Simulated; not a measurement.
## Electronic structure of CH9N3Si (SMILES NCN[SiH2]N) in real space

Input file:

```
crystal:
  periodic: [false, false, false]
  atoms:
    - { symbol: "N", position_ang: [-0.1745, 0.9969, 2.0099] }
    - { symbol: C, position_ang: [0.3928, 0.8892, 0.7082] }
    - { symbol: "N", position_ang: [0.0008, -0.4361, 0.3241] }
    - { symbol: Si, position_ang: [0.4866, -1.1902, -1.1103] }
    - { symbol: "N", position_ang: [-0.8475, -0.6676, -2.0944] }
    - { symbol: H, position_ang: [0.139, 0.3125, 2.5892] }
    - { symbol: H, position_ang: [0.1203, 1.9153, 2.4222] }
    - { symbol: H, position_ang: [0.0407, 1.6631, 0.0128] }
    - { symbol: H, position_ang: [1.486, 1.0341, 0.8318] }
    - { symbol: H, position_ang: [-0.9432, -0.5616, 0.5915] }
    - { symbol: H, position_ang: [1.6852, -0.6925, -1.5991] }
    - { symbol: H, position_ang: [0.3143, -2.651, -0.9325] }
    - { symbol: H, position_ang: [-1.7751, -1.0023, -1.7391] }
    - { symbol: H, position_ang: [-0.9383, 0.361, -1.9855] }
basis:
  gaussian: { orbitals: "6-31G" }
hamiltonian:
  xc: r2scan
  dispersion: d4
relax:
  f_tol: 0.02
  max_steps: 40
scf:
  lower_state_search: "off"
output:
  orbitals: {}
```

Run with:

```sh
dft run input.yaml --threads 1 --pin off --max-ram 2048MiB --backend cpu --events-out ev --progress --plain --runs-dir out
```

The fields are those of the relaxed geometry.

Method: RKS r2SCAN-D4/6-31G.

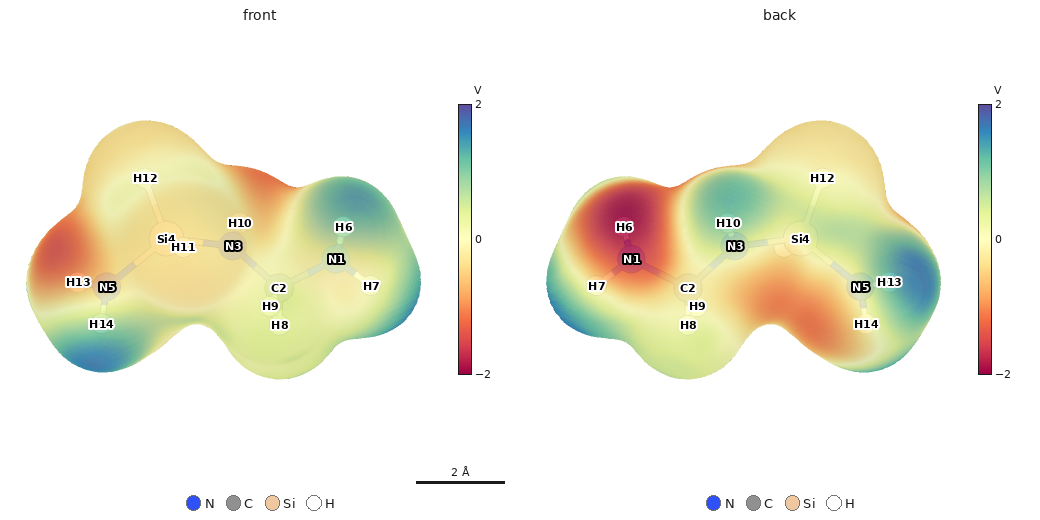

Figure 1. The electrostatic potential painted on the density surface at 0.002 e/bohr³, seen from the front and from behind; the colour scale runs from red (negative) to blue (positive).

Describe the electrostatic potential map.

The most negative region (about −1.9 V) lies over N1, the most positive (about +1.6 V) over H7, H13 and H14. N1 is a likely acceptor of a hydrogen bond.

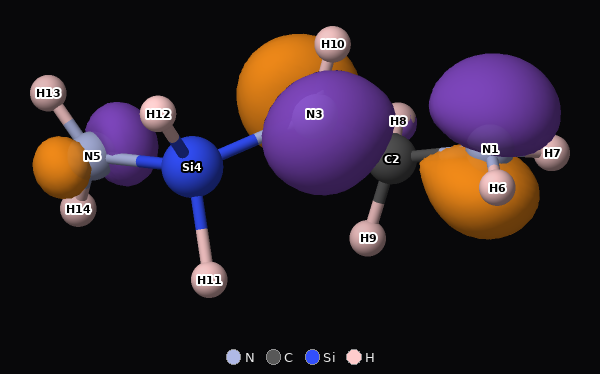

Figure 2. The HOMO−1 at ±0.15 Å⁻³ᐟ² (orange and purple are the two phases), seen from one side.

Where does this orbital lie, and at what energy?

By Hirshfeld shares it lies mainly on N3 (about 35 %), N1 (about 30 %), N5 (about 5 %) and C2 (about 5 %); largely a combination of lone pairs on N3, N1 and N5. Its energy is −5.39 eV.

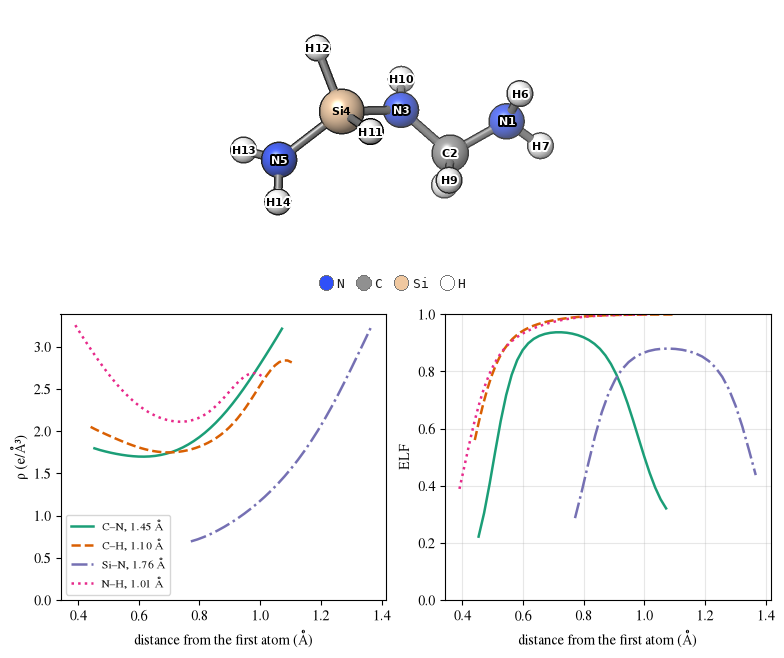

Figure 3. Electron density and ELF along straight lines between neighbouring atoms. The curves leave out the atomic cores. The structure is drawn too.

Compare the contacts.

C–N (1.45 Å): ρ is about 1.8 e/Å³ halfway; the ELF peaks at about 0.95 between the atoms, as expected for localised, covalent bonding.
C–H (1.10 Å): ρ is about 1.9 e/Å³ halfway; the ELF climbs to about 1 towards the hydrogen, as it does in any bond to H (an ordinary covalent bond to hydrogen).
Si–N (1.76 Å): the density is about 0.87 e/Å³ at the midpoint; the ELF peaks at about 0.90 between the atoms, as expected for a shared but strongly polarised pair.
N–H (1.01 Å): ρ is about 2.7 e/Å³ halfway; the ELF climbs to about 1 towards the hydrogen (an ordinary covalent bond to hydrogen).

The r2SCAN-D4/6-31G relaxation behind this (14 atoms in its input) took 68 s of wall time on one thread of Arm Neoverse V2, with a peak memory of 0.14 GiB. The host was shared, and the program was a development build.
